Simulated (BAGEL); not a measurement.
**HF/6-31G(d) (density fitting with qzvpp-jkfit, spherical functions) run of GaNH3ClO (SMILES [NH2][Ga]([OH])[Cl])**

Aim: the energy change on altering one bond length of GaNH3ClO at HF/6-31G* (density fitting with qzvpp-jkfit, spherical functions), from 2 runs. 

The results are computed with BAGEL 1.2.2.

1 further run of the same task is left out (it didn't finish).

### 1 The system as given

GaNH3ClO has 7 atoms, charge 0, and is taken as a singlet. SMILES: `[NH2][Ga]([OH])[Cl]`. Geometry: a GFN2-xTB relaxation, a rough one for these elements and not checked as a minimum. This is one conformer, not always the lowest.

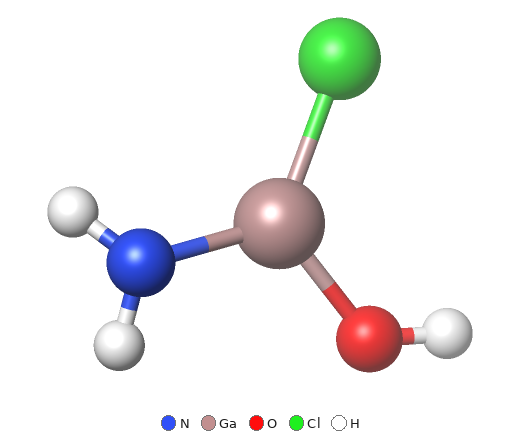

Viewed from a chosen angle; nitrogen blue, gallium pink, oxygen red, chlorine green, hydrogen white.

### 2 A single-point energy at HF/6-31G(d) (density fitting with qzvpp-jkfit, spherical functions)

The input, input.json:

```json
{ "bagel": [

{
  "title": "molecule",
  "basis": "6-31gs.json",
  "df_basis": "qzvpp-jkfit",
  "angstrom": "true",
  "geometry": [
    { "atom": "N", "xyz": [   -0.481790,    1.367040,   -0.147770 ] },
    { "atom": "Ga", "xyz": [   -0.071060,   -0.419500,   -0.224170 ] },
    { "atom": "O", "xyz": [    1.346160,   -0.857040,    0.692320 ] },
    { "atom": "Cl", "xyz": [   -1.016630,   -1.864050,   -1.394700 ] },
    { "atom": "H", "xyz": [   -1.449630,    1.647340,   -0.266410 ] },
    { "atom": "H", "xyz": [   -0.081700,    1.847360,    0.651620 ] },
    { "atom": "H", "xyz": [    1.754650,   -1.721150,    0.689120 ] }
  ]
},
{ "title": "hf" },
{ "title": "print", "file": "orbitals.molden", "orbitals": "true" }

]}
```

The basis set 6-31G* is read from a file made from the Basis Set Exchange's data (not shown).

Started as:

```bash
$ BAGEL_NUM_THREADS=1 BAGEL input.json > input.out
```

The log of the run:

```text
* using 1 threads per process

  ===============================================================
  ===============================================================

  *** Geometry ***

  { "atom" : "N", "xyz" : [     -0.910451,      2.583331,     -0.279245 ] },
  { "atom" : "Ga", "xyz" : [     -0.134284,     -0.792740,     -0.423620 ] },
  { "atom" : "O", "xyz" : [      2.543874,     -1.619571,      1.308295 ] },
  { "atom" : "Cl", "xyz" : [     -1.921152,     -3.522544,     -2.635601 ] },
  { "atom" : "H", "xyz" : [     -2.739404,      3.113021,     -0.503442 ] },
  { "atom" : "H", "xyz" : [     -0.154391,      3.491004,      1.231383 ] },
  { "atom" : "H", "xyz" : [      3.315808,     -3.252502,      1.302248 ] },

  Number of auxiliary basis functions:      602

  Since a DF basis is specified, we compute 2- and 3-index integrals:
    o Being stored without compression. Storage requirement is 0.034 GB

  Number of basis functions:       84
  Number of electrons      :       66

    * METHOD: MOLECULE                             0.43

  *** RHF ***

  === Nuclear Repulsion ===
   364.0848858071

      * DIIS with orbital gradients will be used.

  === RHF iteration (6-31gs.json) ===
      0      -2513.30390439          0.02357184           0.12
      1      -2513.47580487          0.01600701           0.12
      2      -2513.59702627          0.00129267           0.12
      3      -2513.59802937          0.00051196           0.12
      4      -2513.59817414          0.00009730           0.12
      5      -2513.59818106          0.00002542           0.12
      6      -2513.59818190          0.00000913           0.12
      7      -2513.59818204          0.00000226           0.12
      8      -2513.59818205          0.00000113           0.12
      9      -2513.59818205          0.00000034           0.12
     10      -2513.59818205          0.00000012           0.12
     11      -2513.59818205          0.00000005           0.12
     12      -2513.59818205          0.00000001           0.12
     13      -2513.59818205          0.00000001           0.12
    * SCF iteration converged.

    * Permanent dipole moment:
           (    0.230213,    -0.072767,    -0.456583) a.u.

    * METHOD: HF                                   1.94

    * METHOD: PRINT                                0.02

  ===============================================================
```

Wall time 2.5 s (1 thread of Arm Neoverse V1, shared host); peak memory 0.16 GiB.

### 3 The distorted shape, same level

The input, job.json:

```json
{ "bagel" : [

{
  "title" : "molecule",
  "basis" : "6-31gs.json",
  "df_basis" : "qzvpp-jkfit",
  "angstrom" : "true",
  "geometry" : [
    { "atom" : "N", "xyz" : [       0.002169,       1.226879,      -0.088445 ] },
    { "atom" : "Ga", "xyz" : [       0.412899,      -0.559661,      -0.164845 ] },
    { "atom" : "O", "xyz" : [       1.830119,      -0.997201,       0.751645 ] },
    { "atom" : "Cl", "xyz" : [      -0.532671,      -2.004211,      -1.335375 ] },
    { "atom" : "H", "xyz" : [      -1.449630,       1.647340,      -0.266410 ] },
    { "atom" : "H", "xyz" : [       0.402259,       1.707199,       0.710945 ] },
    { "atom" : "H", "xyz" : [       2.238609,      -1.861311,       0.748445 ] }
  ]
},

{
  "title" : "hf"
},

{
  "title" : "print",
  "file" : "orbitals.molden",
  "orbitals" : "true"
}

]}
```

The basis set 6-31G* is read from a file made from the Basis Set Exchange's data (not shown).

Started as:

```bash
$ BAGEL_NUM_THREADS=1 BAGEL job.json > job.out
```

The log of the run:

```text
* using 1 threads per process

  ===============================================================
  ===============================================================

  *** Geometry ***

  { "atom" : "N", "xyz" : [      0.004099,      2.318465,     -0.167137 ] },
  { "atom" : "Ga", "xyz" : [      0.780266,     -1.057606,     -0.311512 ] },
  { "atom" : "O", "xyz" : [      3.458424,     -1.884437,      1.420403 ] },
  { "atom" : "Cl", "xyz" : [     -1.006602,     -3.787410,     -2.523493 ] },
  { "atom" : "H", "xyz" : [     -2.739404,      3.113021,     -0.503442 ] },
  { "atom" : "H", "xyz" : [      0.760159,      3.226139,      1.343491 ] },
  { "atom" : "H", "xyz" : [      4.230358,     -3.517368,      1.414356 ] },

  Number of auxiliary basis functions:      602

  Since a DF basis is specified, we compute 2- and 3-index integrals:
    o Being stored without compression. Storage requirement is 0.034 GB

  Number of basis functions:       84
  Number of electrons      :       66

    * METHOD: MOLECULE                             0.42

  *** RHF ***

  === Nuclear Repulsion ===
   361.6269269753

      * DIIS with orbital gradients will be used.

  === RHF iteration (6-31gs.json) ===
      0      -2513.18131564          0.02428906           0.12
      1      -2513.34411440          0.01769959           0.12
      2      -2513.49613017          0.00136031           0.12
      3      -2513.49770489          0.00046430           0.11
      4      -2513.49789926          0.00014538           0.11
      5      -2513.49792092          0.00005655           0.12
      6      -2513.49792511          0.00002369           0.12
      7      -2513.49792605          0.00000572           0.11
      8      -2513.49792608          0.00000363           0.11
      9      -2513.49792609          0.00000126           0.11
     10      -2513.49792610          0.00000059           0.12
     11      -2513.49792610          0.00000029           0.11
     12      -2513.49792610          0.00000014           0.11
     13      -2513.49792610          0.00000008           0.11
     14      -2513.49792610          0.00000003           0.11
     15      -2513.49792610          0.00000002           0.11
     16      -2513.49792610          0.00000001           0.12
    * SCF iteration converged.

    * Permanent dipole moment:
           (    0.206629,    -0.049962,    -0.470831) a.u.

    * METHOD: HF                                   2.25

    * METHOD: PRINT                                0.02

  ===============================================================
```

Wall time 2.8 s (1 thread of Arm Neoverse V1, shared host); peak memory 0.16 GiB.

### 4 What came out

Level: HF/6-31G* (density fitting with qzvpp-jkfit, spherical functions).

| quantity | value |
| --- | --- |
| first shape: total energy | -2513.59818 Eh |
| first shape: dipole moment | 1.31 D |
| first shape: HOMO energy | -11.20 eV |
| first shape: LUMO energy | 2.23 eV |
| first shape: HOMO–LUMO gap | 13.44 eV |
| distorted shape: total energy | -2513.49793 Eh |
| distorted shape: dipole moment | 1.31 D |
| distorted shape: HOMO energy | -11.17 eV |
| distorted shape: LUMO energy | 1.91 eV |
| distorted shape: HOMO–LUMO gap | 13.09 eV |
| energy change with the N1–H5 bond stretched from 1.015 to 1.522 Å | 2.728 eV |

In words: With the N1–H5 bond stretched from 1.015 to 1.522 Å the energy rises by 2.73 eV (63 kcal/mol). The first shape isn't relaxed at this level, so the change isn't measured from a minimum.
